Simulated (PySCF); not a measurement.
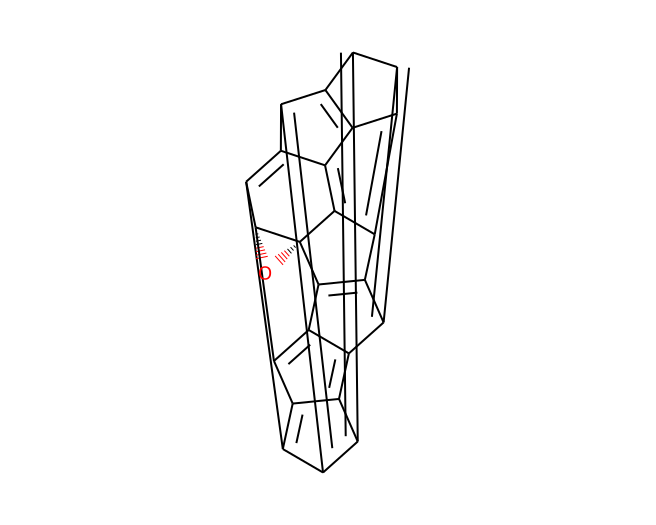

Structural formula above. The geometry was computed by an optimisation with GFN2-xTB. No frequency run is at hand to confirm it as a minimum.

What does the molecule look like in three dimensions?

It has 25 atoms: 24 carbon and 1 oxygen (C₂₄O). Its SMILES string is `O1[C@]23c4c5c6c7c8c(c9c%10c2c2c4c4c5c7c5c8c9c7c%10c2c4c57)[C@@]163`. Independent rings (smallest set): 1 of 3 members, 12 of 5 members, 1 of 6 members, 9 of them aromatic. Among its groups: ether. The point group is Cs. Coordination, clear cases only: 20 C trigonal pyramidal.

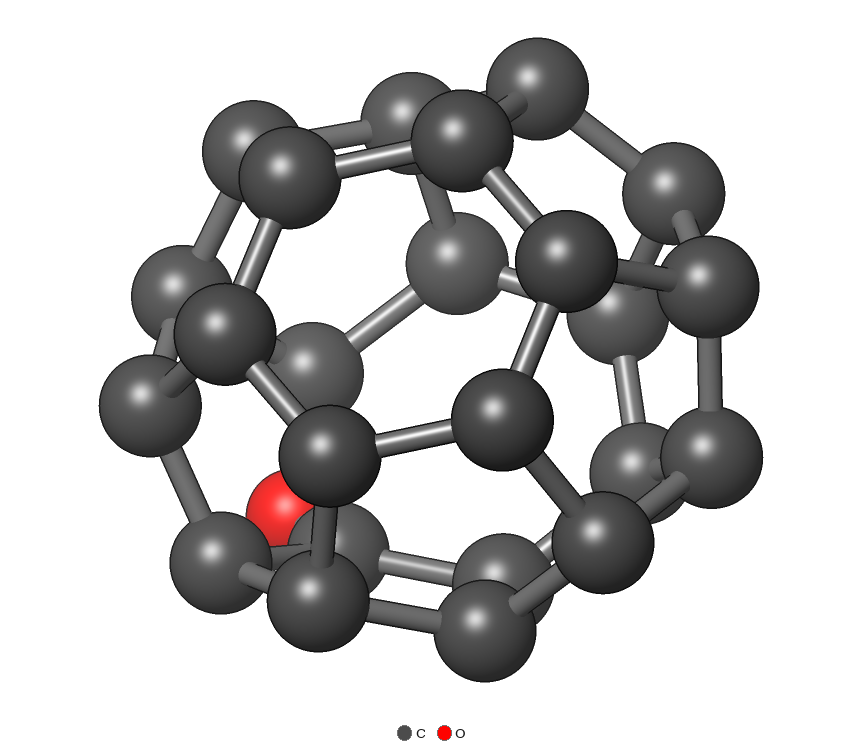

Timing: the run behind this (25 atoms in its input) needed 8.8 min (wall time) on one thread of Arm Neoverse N1, with a peak memory of 0.76 GiB. The host was shared, so the time is rough.
